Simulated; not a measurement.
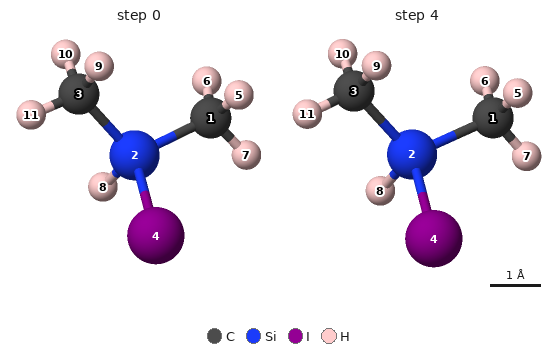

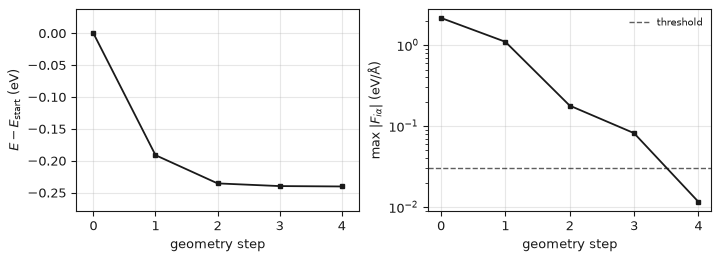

First and last geometry of a relaxation of C2H7ISi (coarse preliminary run), with the history of the run. The picture is a ball-and-stick view, seen at a tilt.

The start comes from a force field.

All numbers below come from RKS PBE-D4/def2-SVP. Settings: force threshold 0.03 eV/Å; at most 200 steps.

> What do the curves and the structures tell?

It converged. Over 4 geometry steps the energy falls by 0.240 eV. Largest force component: 2.2 eV/Å at the start, 0.012 eV/Å at the end. The atom that moves furthest after the best rigid fit is C1 (0.091 Å). By element the largest moves are C 0.091 Å, H 0.083 Å, I 0.065 Å, Si 0.019 Å. Among the contacts that change: C1–Si2 1.798 → 1.883 Å, Si2–C3 1.818 → 1.883 Å, Si2–H8 1.445 → 1.505 Å, Si2–I4 2.449 → 2.490 Å. Bond angles that change, for instance: Si2–C1–H6 115.3° → 109.8°, H5–C1–H7 103.1° → 108.3°, I4–Si2–H8 110.3° → 105.9°. Cost: 7.5 s on 4 threads of Arm Neoverse V2, on a shared host.

| step | E − E(0), eV | largest force component, eV/Å |
| --- | --- | --- |
| 0 | 0.0000 | 2.1685 |
| 1 | -0.1911 | 1.1004 |
| 2 | -0.2354 | 0.1792 |
| 3 | -0.2396 | 0.0819 |
| 4 | -0.2402 | 0.0116 |
